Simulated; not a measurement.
C₃H₅F₂ (SMILES F[CH]CCF) (doublet)

Input

```
crystal:
  periodic: [false, false, false]
  atoms:
    - {symbol: F, position_ang: [-1.857863, -0.497887, 0.983204]}
    - {symbol: C, position_ang: [-0.541893, -0.426695, 1.240500]}
    - {symbol: C, position_ang: [0.338622, -0.573799, 0.065760]}
    - {symbol: C, position_ang: [0.239046, 0.571360, -0.929322]}
    - {symbol: F, position_ang: [0.684036, 1.743136, -0.346068]}
    - {symbol: H, position_ang: [-0.310107, 0.189030, 2.101619]}
    - {symbol: H, position_ang: [0.091516, -1.500599, -0.467015]}
    - {symbol: H, position_ang: [1.373377, -0.658580, 0.408801]}
    - {symbol: H, position_ang: [-0.795557, 0.726436, -1.247337]}
    - {symbol: H, position_ang: [0.862024, 0.376498, -1.807242]}
basis:
  gaussian: {orbitals: def2-TZVPP}
magnetization: {spin_polarized: true, initial_magnetization: 1}
hamiltonian: {xc: pbe0, dispersion: d4}
output: {orbitals: {seedname: orbitals}}
```

Command:

```sh
dft run in.yaml --threads 4 --pin off --events-out ev --progress --plain --max-ram 10444MiB
```

Geometry: PBE0-D4/def2-TZVP.

Level of theory: UKS PBE0-D4/def2-TZVPP.

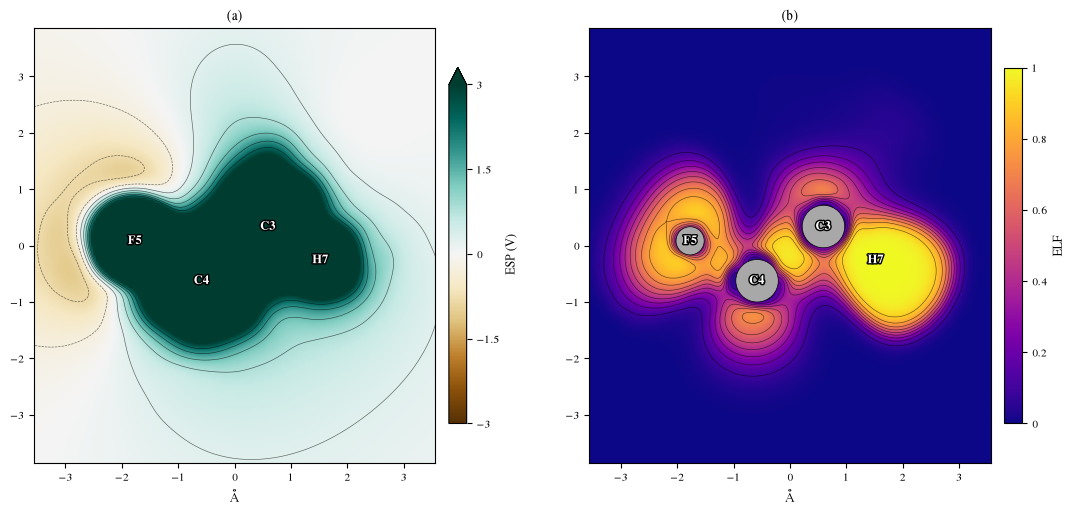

Figure 1. (a) electrostatic potential; (b) electron localisation function on the plane of atoms C3, C4 and F5. Grey discs cover the atomic cores in the ELF map.

> Interpret the plot.

The plane passes through C, F and H nuclei. C–H (1.10 Å): the ELF climbs to about 1 towards the hydrogen, as it does in any bond to H (a covalent bond by its length). C–C (1.52 Å): the ELF peaks at about 0.95 between the atoms (localised, covalent bonding). The ELF also peaks beside F5, away from the bonds: non-bonding electrons, paired or unpaired. In this plane, outside the dense part of the molecule, the potential is most negative (−1.1 V) near F5.

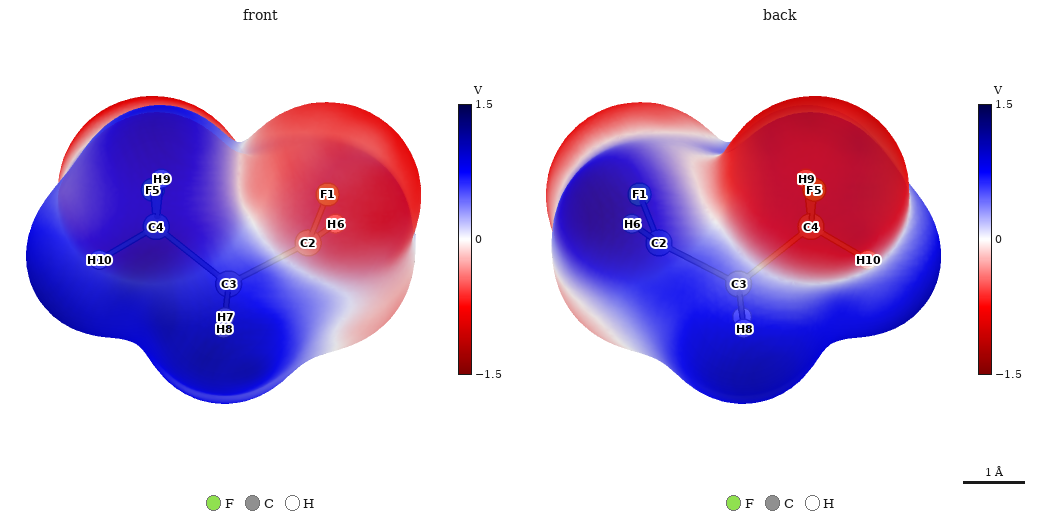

Figure 2. The molecular electrostatic potential painted on the density surface at 0.002 e/bohr³, seen from the front and from behind; red is negative and blue positive.

> Describe the electrostatic potential map.

The most negative region (about −1.0 V) lies over F5, the most positive (about +1.1 V) over H6, H7, H8 and H10.

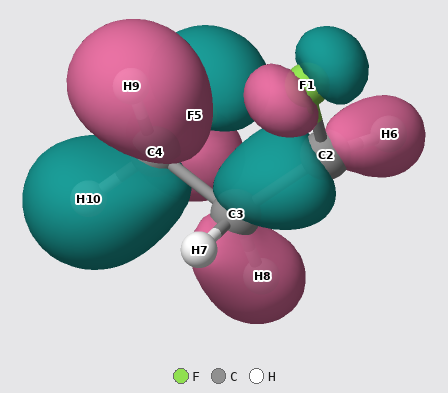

Figure 3. The HOMO−1 (α) at ±0.1 Å⁻³ᐟ² (teal and pink are the two phases), seen at a tilt.

> Where does this orbital lie, and at what energy?

Its weight (Hirshfeld) is mainly on F5 (about 35 %), C4 (about 20 %), H10 (about 10 %), H9 (about 10 %), C3 (about 5 %) and C2 (about 5 %). Its energy is −9.67 eV.

The PBE0-D4/def2-TZVPP single point behind this (10 atoms in its input) took 2.3 s of wall time on 4 threads of Intel Xeon Platinum 8581C. The host was shared, so the time is rough. The program was a development build.
